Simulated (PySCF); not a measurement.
# C₂H₃Ga: NMR shifts at several levels of theory

How much do the NMR shifts of C₂H₃Ga (`C#[C][GaH2]`) depend on the level of theory, and what does each level cost?

Computed with PySCF 2.14.0, with density-fitted response routines of our own, on a single molecule in the gas phase. Atoms are numbered from 0 throughout.

### Step 1. The molecule as given

6 atoms, charge 0, multiplicity 1; geometry from: GFN2-xTB. The atoms were then displaced at random by about 0.01 Å, so the start is not that level's minimum.

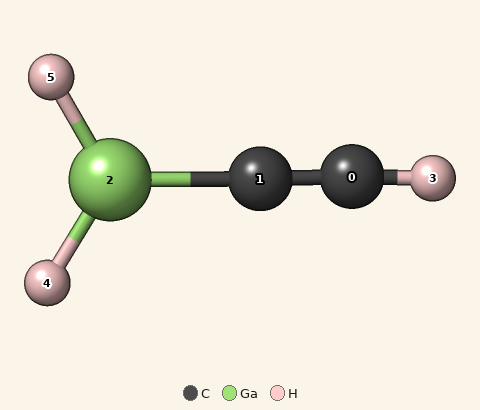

The starting geometry (carbon dark grey, gallium green, hydrogen pink), atoms numbered; sticks join atoms by distance.

### Step 2. Optimising the geometry at PBE0-D3(BJ)/def2-SVP

The job: settings as JSON, then the geometry in Å.

```
{"job": {"xc": "PBE0", "basis": "def2-SVP", "d3": "d3bj", "grid": 1, "shake": 0.01, "kind": "geom"}, "charge": 0, "multiplicity": 1}
C     -1.689120     0.178110     0.849660
C     -0.606800     0.068760     0.376450
Ga     1.169420    -0.142690    -0.383350
H     -2.644080     0.319190     1.249010
H      1.771250     0.958580    -1.323210
H      2.023490    -1.411970    -0.040220
```

Launch:

```sh
$ OMP_NUM_THREADS=1 python probes_run.py task.json out
```

The driver reads the jobs from task.json and runs them one after another.

The log of the run:

```text
step   0  E = -2002.12206374  max force = 0.077164
step   1  E = -2002.12521916  max force = 0.008989
step   2  E = -2002.12515553  max force = 0.005987
step   3  E = -2002.12556713  max force = 0.004230
step   4  E = -2002.12567378  max force = 0.002090
step   5  E = -2002.12575493  max force = 0.001356
step   6  E = -2002.12580128  max force = 0.000706
step   7  E = -2002.12581475  max force = 0.000343
optimisation converged
```

Wall time 11 s (1 thread of Arm Neoverse V2, shared host); peak memory 0.31 GiB.

Along the way: (the energy doesn't fall at every step)

```csv
step,energy from step 0 (eV),largest force component (eV/Å)
0,0.0000,3.9679
1,-0.0859,0.4622
2,-0.0841,0.3079
3,-0.0953,0.2175
4,-0.0982,0.1075
5,-0.1004,0.0697
6,-0.1017,0.0363
7,-0.1021,0.0176
```

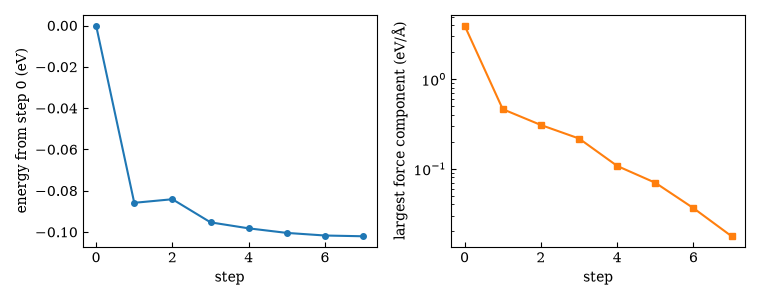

Energy and largest force along the relaxation.

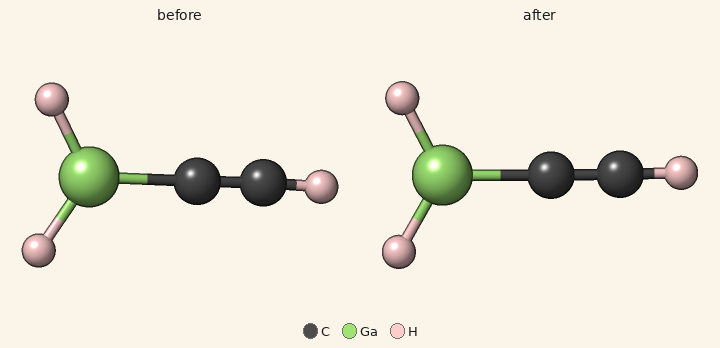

The geometry before (left) and after (right).

Distances of close pairs at the start and the end, largest changes first:

```csv
bond,before (Å),after (Å),change (Å)
C0–C1,1.186,1.221,+0.035
C0–H3,1.045,1.076,+0.032
C1–Ga2,1.943,1.917,-0.027
Ga2–H4,1.568,1.563,-0.005
Ga2–H5,1.568,1.563,-0.005
```

The final coordinates are the input of the step that follows.

```csv
at the end point,value
point group (found at 0.08 Å tolerance),C2v
"rotational constants (GHz, main isotopes)","132.1, 3.628, 3.531"
dipole moment (D),0.30
```

### Step 3. Shielding tensors: HF/pcSseg-2

The job: settings as JSON, then the geometry in Å.

```
{"job": {"kind": "nmr", "xc": "HF", "basis": "pcSseg-2", "pop": false}, "charge": 0, "multiplicity": 1}
C     -1.579008     0.176957     1.039129
C     -0.524766     0.070971     0.432696
Ga     1.122216    -0.127927    -0.527501
H     -2.506164     0.263644     1.578956
H      1.547274     1.007382    -1.513432
H      1.964890    -1.420679    -0.281583
```

Method: GIAO HF/pcSseg-2 NMR shielding, non-relativistic, gas phase.

The log of the run:

```text
final grid: 51824 points
cycle   1  E = -2000.6478866377  dE = -4.482e-01  |g| = 6.251e-01  |ddm| = 2.265e+00
cycle   2  E = -2000.6849177112  dE = -3.703e-02  |g| = 4.796e-01  |ddm| = 6.151e-01
cycle   3  E = -2000.6991095171  dE = -1.419e-02  |g| = 5.984e-02  |ddm| = 1.490e-01
cycle   4  E = -2000.7001788810  dE = -1.069e-03  |g| = 1.025e-02  |ddm| = 1.151e-01
cycle   5  E = -2000.7002281060  dE = -4.923e-05  |g| = 3.895e-03  |ddm| = 2.948e-02
cycle   6  E = -2000.7002333404  dE = -5.234e-06  |g| = 1.393e-03  |ddm| = 6.969e-03
cycle   7  E = -2000.7002349483  dE = -1.608e-06  |g| = 8.835e-04  |ddm| = 2.197e-03
cycle   8  E = -2000.7002359815  dE = -1.033e-06  |g| = 3.927e-04  |ddm| = 1.600e-03
cycle   9  E = -2000.7002363314  dE = -3.499e-07  |g| = 1.204e-04  |ddm| = 1.121e-03
cycle  10  E = -2000.7002363563  dE = -2.492e-08  |g| = 2.488e-05  |ddm| = 3.446e-04
cycle  11  E = -2000.7002363567  dE = -4.179e-10  |g| = 5.867e-06  |ddm| = 8.277e-05
converged SCF energy = -2000.7002363567

GIAO shielding tensors (ppm)
atom      isotropic    diamagn.    paramagn.     s11        s22        s33       span
  0 C       71.637     260.090    -188.454     -7.192     -3.237    225.339    232.531
  1 C       95.852     254.369    -158.517     -8.307     -7.152    303.015    311.323
  2 Ga    1495.694    2638.395   -1142.701   1352.078   1548.808   1586.195    234.117
  3 H       28.624      31.916      -3.292     24.089     24.355     37.426     13.337
  4 H       26.728      28.558      -1.831     21.658     21.885     36.640     14.982
  5 H       26.713      28.507      -1.794     21.664     21.874     36.602     14.938
```

It took 4.4 s on 1 thread of Arm Neoverse V2, shared host; peak memory 0.84 GiB.

The references, computed at this level on geometries of the same kind, shield at (ppm): 1H TMS 31.68, 13C TMS 191.5, 71Ga GaH4- 1831. Their shielding less the atom's gives the shift. The references are single molecules in the gas phase. Shifts against hydride references such as AlH4− lie on their own scale. Atoms listed in one row are averaged.

```csv
atoms,environment,σ (ppm),δ (ppm)
C0,terminal alkyne carbon,71.6,119.8
C1,alkyne carbon,95.9,95.6
"H4, H5",hydrogen on a Ga bonded to C,26.72,4.96
H3,hydrogen on a terminal alkyne carbon,28.62,3.06
Ga2,"Ga bonded to C, 2 H",1496,335
```

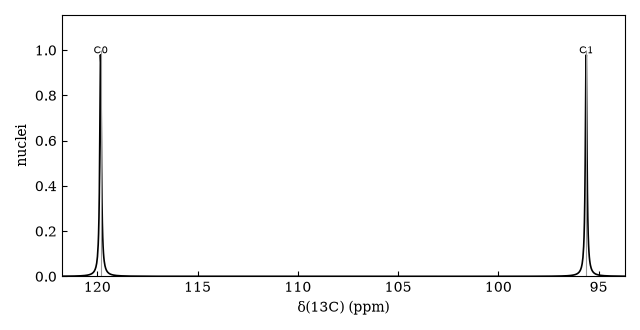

13C lines at the computed shifts, without couplings. Lines are broadened to a width of 0.10 ppm (Lorentzian).

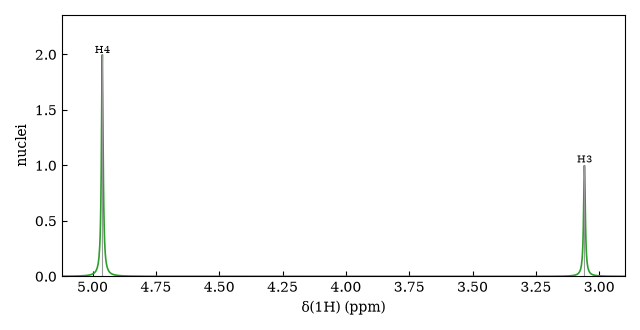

1H lines at the computed shifts, without couplings. Lines are broadened to a width of 0.01 ppm (Lorentzian).

### Step 4. Shielding tensors: LDA/pcSseg-2

The job, as its differences from that of step 3:

```diff
@@ -1,2 +1,2 @@
-{"job": {"kind": "nmr", "xc": "HF", "basis": "pcSseg-2", "pop": false}, "charge": 0, "multiplicity": 1}
+{"job": {"kind": "nmr", "xc": "LDA", "basis": "pcSseg-2", "pop": false}, "charge": 0, "multiplicity": 1}
 C     -1.579008     0.176957     1.039129
```

With the program's defaults for keys left out, this is: GIAO LDA/pcSseg-2 NMR shielding, non-relativistic, gas phase.

The log of the run:

```text
coarse grid: 25192 points
cycle   1  E = -1998.9242022176  dE = -3.429e-01  |g| = 1.648e+00  |ddm| = 2.561e+00
cycle   2  E = -1998.2464143227  dE =  6.778e-01  |g| = 2.852e+00  |ddm| = 1.724e+00
cycle   3  E = -1999.0744117536  dE = -8.280e-01  |g| = 3.426e-01  |ddm| = 1.480e+00
cycle   4  E = -1999.0754676934  dE = -1.056e-03  |g| = 3.814e-01  |ddm| = 5.420e-01
cycle   5  E = -1999.1100354737  dE = -3.457e-02  |g| = 1.353e-01  |ddm| = 2.894e-01
cycle   6  E = -1999.1149126735  dE = -4.877e-03  |g| = 2.296e-02  |ddm| = 1.383e-01
cycle   7  E = -1999.1150171203  dE = -1.044e-04  |g| = 3.392e-03  |ddm| = 2.075e-02
cycle   8  E = -1999.1150196305  dE = -2.510e-06  |g| = 4.274e-04  |ddm| = 2.726e-03
final grid: 51824 points
cycle   9  E = -1999.1150043880  dE =  1.945e-07  |g| = 1.047e-03  |ddm| = 2.833e-03
cycle  10  E = -1999.1150016065  dE =  2.782e-06  |g| = 3.528e-03  |ddm| = 2.448e-03
cycle  11  E = -1999.1150046318  dE = -3.025e-06  |g| = 3.665e-04  |ddm| = 1.968e-03
cycle  12  E = -1999.1150046519  dE = -2.006e-08  |g| = 6.899e-05  |ddm| = 2.208e-04
cycle  13  E = -1999.1150046530  dE = -1.137e-09  |g| = 4.248e-06  |ddm| = 5.514e-05
cycle  14  E = -1999.1150046530  dE = -6.821e-12  |g| = 1.522e-06  |ddm| = 7.660e-06
converged SCF energy = -1999.1150046530

GIAO shielding tensors (ppm)
atom      isotropic    diamagn.    paramagn.     s11        s22        s33       span
  0 C       60.257     258.731    -198.474    -13.382     -8.222    202.375    215.757
  1 C       67.429     255.073    -187.644    -46.290    -29.023    277.599    323.890
  2 Ga    1066.496    2639.044   -1572.548    744.576   1068.997   1385.916    641.340
  3 H       27.817      31.199      -3.383     23.841     24.374     35.236     11.395
  4 H       24.240      27.043      -2.802     18.936     20.273     33.512     14.576
  5 H       24.225      27.006      -2.780     18.937     20.260     33.479     14.543
```

Run time: 10 s. Hardware: 1 thread of Arm Neoverse V2, shared host; peak memory 0.68 GiB.

Key values: δ C0 120.0, C1 112.9, Ga2 594, H4 6.54, H3 2.95 ppm (means over like atoms).

### Step 5. Nuclear shieldings: PBE/pcSseg-2

The job, as its differences from that of step 4:

```diff
@@ -1,2 +1,2 @@
-{"job": {"kind": "nmr", "xc": "LDA", "basis": "pcSseg-2", "pop": false}, "charge": 0, "multiplicity": 1}
+{"job": {"kind": "nmr", "xc": "PBE", "basis": "pcSseg-2", "pop": false}, "charge": 0, "multiplicity": 1}
 C     -1.579008     0.176957     1.039129
```

Level: GIAO PBE/pcSseg-2 NMR shielding, non-relativistic, gas phase.

The log of the run:

```text
coarse grid: 25192 points
cycle   1  E = -2002.2824170381  dE = -3.368e-01  |g| = 1.546e+00  |ddm| = 2.108e+00
cycle   2  E = -2001.6834825317  dE =  5.989e-01  |g| = 2.667e+00  |ddm| = 1.579e+00
cycle   3  E = -2002.4289859512  dE = -7.455e-01  |g| = 3.073e-01  |ddm| = 1.305e+00
cycle   4  E = -2002.4262655148  dE =  2.720e-03  |g| = 3.608e-01  |ddm| = 4.474e-01
cycle   5  E = -2002.4580551694  dE = -3.179e-02  |g| = 1.144e-01  |ddm| = 2.615e-01
cycle   6  E = -2002.4616360777  dE = -3.581e-03  |g| = 1.956e-02  |ddm| = 1.040e-01
cycle   7  E = -2002.4617119150  dE = -7.584e-05  |g| = 2.470e-03  |ddm| = 1.567e-02
cycle   8  E = -2002.4617134213  dE = -1.506e-06  |g| = 5.754e-04  |ddm| = 2.368e-03
final grid: 51824 points
cycle   9  E = -2002.4617084047  dE =  2.756e-07  |g| = 1.416e-03  |ddm| = 2.301e-03
cycle  10  E = -2002.4617049089  dE =  3.496e-06  |g| = 4.240e-03  |ddm| = 2.768e-03
cycle  11  E = -2002.4617086975  dE = -3.789e-06  |g| = 6.885e-04  |ddm| = 2.341e-03
cycle  12  E = -2002.4617087797  dE = -8.226e-08  |g| = 7.276e-05  |ddm| = 3.651e-04
cycle  13  E = -2002.4617087815  dE = -1.768e-09  |g| = 1.965e-06  |ddm| = 7.510e-05
cycle  14  E = -2002.4617087815  dE =  5.002e-12  |g| = 1.269e-06  |ddm| = 3.205e-06
converged SCF energy = -2002.4617087815

GIAO shielding tensors (ppm)
atom      isotropic    diamagn.    paramagn.     s11        s22        s33       span
  0 C       67.215     262.178    -194.963     -6.811     -2.869    211.325    218.136
  1 C       74.575     258.618    -184.043    -34.863    -20.300    278.888    313.751
  2 Ga    1175.549    2638.665   -1463.115    926.266   1189.332   1411.050    484.784
  3 H       28.290      31.291      -3.001     24.116     24.623     36.132     12.016
  4 H       25.107      27.654      -2.548     19.782     20.999     34.539     14.757
  5 H       25.092      27.608      -2.517     19.782     20.986     34.506     14.724
```

It took 12 s on 1 thread of Arm Neoverse V2, shared host; peak memory 0.68 GiB.

This run: δ C0 112.2, C1 104.8, Ga2 501, H4 6.08, H3 2.89 ppm (means over like atoms).

### Step 6. Shielding tensors: BLYP/pcSseg-2

The job, as its differences from that of step 5:

```diff
@@ -1,2 +1,2 @@
-{"job": {"kind": "nmr", "xc": "PBE", "basis": "pcSseg-2", "pop": false}, "charge": 0, "multiplicity": 1}
+{"job": {"kind": "nmr", "xc": "BLYP", "basis": "pcSseg-2", "pop": false}, "charge": 0, "multiplicity": 1}
 C     -1.579008     0.176957     1.039129
```

With the program's defaults for keys left out, this is: GIAO BLYP/pcSseg-2 NMR shielding, non-relativistic, gas phase.

The log of the run:

```text
coarse grid: 25192 points
cycle   1  E = -2002.7192948756  dE = -3.202e-01  |g| = 1.583e+00  |ddm| = 2.105e+00
cycle   2  E = -2001.9896793524  dE =  7.296e-01  |g| = 2.807e+00  |ddm| = 1.707e+00
cycle   3  E = -2002.8630282180  dE = -8.733e-01  |g| = 3.647e-01  |ddm| = 1.443e+00
cycle   4  E = -2002.8727045863  dE = -9.676e-03  |g| = 3.748e-01  |ddm| = 5.061e-01
cycle   5  E = -2002.9041832001  dE = -3.148e-02  |g| = 1.470e-01  |ddm| = 2.922e-01
cycle   6  E = -2002.9099626067  dE = -5.779e-03  |g| = 2.291e-02  |ddm| = 1.296e-01
cycle   7  E = -2002.9100769554  dE = -1.143e-04  |g| = 2.796e-03  |ddm| = 1.904e-02
cycle   8  E = -2002.9100787528  dE = -1.797e-06  |g| = 6.534e-04  |ddm| = 2.625e-03
final grid: 51824 points
cycle   9  E = -2002.9100582080  dE =  6.370e-07  |g| = 1.817e-03  |ddm| = 3.019e-03
cycle  10  E = -2002.9100499250  dE =  8.283e-06  |g| = 6.098e-03  |ddm| = 4.202e-03
cycle  11  E = -2002.9100589338  dE = -9.009e-06  |g| = 6.298e-04  |ddm| = 3.394e-03
cycle  12  E = -2002.9100589882  dE = -5.447e-08  |g| = 9.105e-05  |ddm| = 3.375e-04
cycle  13  E = -2002.9100589909  dE = -2.623e-09  |g| = 4.009e-06  |ddm| = 8.810e-05
cycle  14  E = -2002.9100589909  dE = -6.366e-12  |g| = 1.679e-06  |ddm| = 6.050e-06
converged SCF energy = -2002.9100589909

GIAO shielding tensors (ppm)
atom      isotropic    diamagn.    paramagn.     s11        s22        s33       span
  0 C       64.873     260.028    -195.156     -8.469     -5.031    208.118    216.586
  1 C       70.037     259.417    -189.379    -41.733    -25.839    277.684    319.417
  2 Ga    1159.949    2637.865   -1477.916    911.928   1168.790   1399.130    487.201
  3 H       28.432      31.597      -3.165     24.369     24.859     36.069     11.700
  4 H       25.307      27.707      -2.400     19.992     21.189     34.740     14.748
  5 H       25.292      27.673      -2.381     19.993     21.175     34.708     14.716
```

Run time: 12 s. Hardware: 1 thread of Arm Neoverse V2, shared host; peak memory 0.68 GiB.

Key values: δ C0 110.1, C1 105.0, Ga2 500, H4 6.08, H3 2.94 ppm (means over like atoms).

### Step 7. NMR shieldings: BP86/pcSseg-2

The job, as its differences from that of step 6:

```diff
@@ -1,2 +1,2 @@
-{"job": {"kind": "nmr", "xc": "BLYP", "basis": "pcSseg-2", "pop": false}, "charge": 0, "multiplicity": 1}
+{"job": {"kind": "nmr", "xc": "BP86", "basis": "pcSseg-2", "pop": false}, "charge": 0, "multiplicity": 1}
 C     -1.579008     0.176957     1.039129
```

With the program's defaults for keys left out, this is: GIAO BP86/pcSseg-2 NMR shielding, non-relativistic, gas phase.

The log of the run:

```text
coarse grid: 25192 points
cycle   1  E = -2002.9486207801  dE = -3.334e-01  |g| = 1.542e+00  |ddm| = 2.101e+00
cycle   2  E = -2002.3521336335  dE =  5.965e-01  |g| = 2.669e+00  |ddm| = 1.682e+00
cycle   3  E = -2003.0942109128  dE = -7.421e-01  |g| = 3.055e-01  |ddm| = 1.363e+00
cycle   4  E = -2003.0907725798  dE =  3.438e-03  |g| = 3.625e-01  |ddm| = 4.750e-01
cycle   5  E = -2003.1232876776  dE = -3.252e-02  |g| = 1.103e-01  |ddm| = 2.635e-01
cycle   6  E = -2003.1266266618  dE = -3.339e-03  |g| = 1.940e-02  |ddm| = 1.123e-01
cycle   7  E = -2003.1267006183  dE = -7.396e-05  |g| = 2.457e-03  |ddm| = 1.594e-02
cycle   8  E = -2003.1267021173  dE = -1.499e-06  |g| = 5.536e-04  |ddm| = 2.483e-03
final grid: 51824 points
cycle   9  E = -2003.1266856353  dE =  2.257e-07  |g| = 1.303e-03  |ddm| = 2.846e-03
cycle  10  E = -2003.1266827209  dE =  2.914e-06  |g| = 3.881e-03  |ddm| = 2.583e-03
cycle  11  E = -2003.1266858851  dE = -3.164e-06  |g| = 6.315e-04  |ddm| = 2.177e-03
cycle  12  E = -2003.1266859552  dE = -7.012e-08  |g| = 7.461e-05  |ddm| = 3.494e-04
cycle  13  E = -2003.1266859571  dE = -1.842e-09  |g| = 3.543e-06  |ddm| = 7.883e-05
cycle  14  E = -2003.1266859571  dE = -9.095e-12  |g| = 1.554e-06  |ddm| = 4.992e-06
converged SCF energy = -2003.1266859571

GIAO shielding tensors (ppm)
atom      isotropic    diamagn.    paramagn.     s11        s22        s33       span
  0 C       67.294     260.216    -192.922     -6.472     -2.539    210.894    217.365
  1 C       74.825     257.527    -182.702    -34.517    -19.771    278.764    313.281
  2 Ga    1162.416    2638.760   -1476.345    910.186   1173.840   1403.222    493.036
  3 H       28.310      31.525      -3.214     24.159     24.663     36.110     11.951
  4 H       25.091      27.655      -2.563     19.764     20.992     34.518     14.754
  5 H       25.076      27.615      -2.538     19.764     20.979     34.486     14.722
```

Run time: 12 s. Hardware: 1 thread of Arm Neoverse V2, shared host; peak memory 0.68 GiB.

Key values: δ C0 111.9, C1 104.3, Ga2 502, H4 6.15, H3 2.92 ppm (means over like atoms).

### Step 8. Nuclear shieldings: OPBE/pcSseg-2

The job, as its differences from that of step 7:

```diff
@@ -1,2 +1,2 @@
-{"job": {"kind": "nmr", "xc": "BP86", "basis": "pcSseg-2", "pop": false}, "charge": 0, "multiplicity": 1}
+{"job": {"kind": "nmr", "xc": "OPBE", "basis": "pcSseg-2", "pop": false}, "charge": 0, "multiplicity": 1}
 C     -1.579008     0.176957     1.039129
```

Method: GIAO OPBE/pcSseg-2 NMR shielding, non-relativistic, gas phase.

The log of the run:

```text
coarse grid: 25192 points
cycle   1  E = -2003.2403837845  dE = -4.028e-01  |g| = 1.155e+00  |ddm| = 2.135e+00
cycle   2  E = -2002.9612068281  dE =  2.792e-01  |g| = 1.855e+00  |ddm| = 1.258e+00
cycle   3  E = -2003.3484898035  dE = -3.873e-01  |g| = 1.691e-01  |ddm| = 9.432e-01
cycle   4  E = -2003.3451061485  dE =  3.384e-03  |g| = 1.930e-01  |ddm| = 2.359e-01
cycle   5  E = -2003.3554222004  dE = -1.032e-02  |g| = 3.637e-02  |ddm| = 1.292e-01
cycle   6  E = -2003.3557910419  dE = -3.688e-04  |g| = 1.220e-02  |ddm| = 3.902e-02
cycle   7  E = -2003.3558205682  dE = -2.953e-05  |g| = 1.736e-03  |ddm| = 1.169e-02
cycle   8  E = -2003.3558214354  dE = -8.672e-07  |g| = 4.414e-04  |ddm| = 1.950e-03
final grid: 51824 points
cycle   9  E = -2003.3558409775  dE =  1.814e-08  |g| = 8.945e-04  |ddm| = 2.778e-03
cycle  10  E = -2003.3558406066  dE =  3.709e-07  |g| = 1.940e-03  |ddm| = 1.086e-03
cycle  11  E = -2003.3558410143  dE = -4.077e-07  |g| = 4.279e-04  |ddm| = 9.012e-04
cycle  12  E = -2003.3558410599  dE = -4.563e-08  |g| = 4.607e-05  |ddm| = 2.615e-04
cycle  13  E = -2003.3558410606  dE = -6.544e-10  |g| = 3.342e-06  |ddm| = 4.487e-05
converged SCF energy = -2003.3558410606

GIAO shielding tensors (ppm)
atom      isotropic    diamagn.    paramagn.     s11        s22        s33       span
  0 C       77.788     267.934    -190.146      2.699      5.656    225.010    222.310
  1 C       86.515     258.987    -172.472    -15.821     -6.232    281.598    297.419
  2 Ga    1267.661    2641.424   -1373.763   1066.957   1301.940   1434.085    367.128
  3 H       28.513      31.015      -2.503     24.004     24.487     37.046     13.043
  4 H       25.517      28.179      -2.662     20.223     21.267     35.060     14.837
  5 H       25.501      28.097      -2.596     20.223     21.253     35.028     14.805
```

It took 11 s on 1 thread of Arm Neoverse V2, shared host; peak memory 0.68 GiB.

This run: δ C0 106.6, C1 97.9, Ga2 427, H4 5.69, H3 2.69 ppm (means over like atoms).

### Step 9. NMR shieldings: KT2/pcSseg-2

The job, as its differences from that of step 8:

```diff
@@ -1,2 +1,2 @@
-{"job": {"kind": "nmr", "xc": "OPBE", "basis": "pcSseg-2", "pop": false}, "charge": 0, "multiplicity": 1}
+{"job": {"kind": "nmr", "xc": "KT2", "basis": "pcSseg-2", "pop": false}, "charge": 0, "multiplicity": 1}
 C     -1.579008     0.176957     1.039129
```

With the program's defaults for keys left out, this is: GIAO KT2/pcSseg-2 NMR shielding, non-relativistic, gas phase.

The log of the run:

```text
coarse grid: 25192 points
cycle   1  E = -2012.3344629869  dE = -3.852e-01  |g| = 8.245e-01  |ddm| = 2.928e+00
cycle   2  E = -2012.0759644862  dE =  2.585e-01  |g| = 1.418e+00  |ddm| = 1.224e+00
cycle   3  E = -2012.4074597356  dE = -3.315e-01  |g| = 1.731e-01  |ddm| = 9.171e-01
cycle   4  E = -2012.4030366305  dE =  4.423e-03  |g| = 2.271e-01  |ddm| = 2.614e-01
cycle   5  E = -2012.4174653263  dE = -1.443e-02  |g| = 3.262e-02  |ddm| = 1.497e-01
cycle   6  E = -2012.4177833056  dE = -3.180e-04  |g| = 1.340e-02  |ddm| = 4.108e-02
cycle   7  E = -2012.4178104234  dE = -2.712e-05  |g| = 1.865e-03  |ddm| = 9.224e-03
cycle   8  E = -2012.4178114194  dE = -9.961e-07  |g| = 4.665e-04  |ddm| = 2.125e-03
final grid: 51824 points
cycle   9  E = -2012.4177885225  dE =  1.207e-07  |g| = 1.079e-03  |ddm| = 2.068e-03
cycle  10  E = -2012.4177870790  dE =  1.444e-06  |g| = 2.855e-03  |ddm| = 1.936e-03
cycle  11  E = -2012.4177886458  dE = -1.567e-06  |g| = 5.572e-04  |ddm| = 1.659e-03
cycle  12  E = -2012.4177887128  dE = -6.701e-08  |g| = 4.813e-05  |ddm| = 3.289e-04
cycle  13  E = -2012.4177887136  dE = -7.890e-10  |g| = 7.214e-06  |ddm| = 5.435e-05
converged SCF energy = -2012.4177887136

GIAO shielding tensors (ppm)
atom      isotropic    diamagn.    paramagn.     s11        s22        s33       span
  0 C       76.065     262.949    -186.884      6.729     11.921    209.545    202.817
  1 C       85.194     261.170    -175.976    -19.632     -2.764    277.976    297.608
  2 Ga    1240.872    2642.850   -1401.977    992.234   1271.531   1458.851    466.617
  3 H       27.913      31.032      -3.120     23.623     24.188     35.928     12.305
  4 H       25.178      27.447      -2.269     19.924     20.990     34.620     14.696
  5 H       25.163      27.404      -2.241     19.924     20.976     34.588     14.664
```

It took 11 s on 1 thread of Arm Neoverse V2, shared host; peak memory 0.68 GiB.

Key values: δ C0 106.2, C1 97.1, Ga2 479, H4 6.01, H3 3.26 ppm (means over like atoms).

(Part 1 of 2 ends here.)
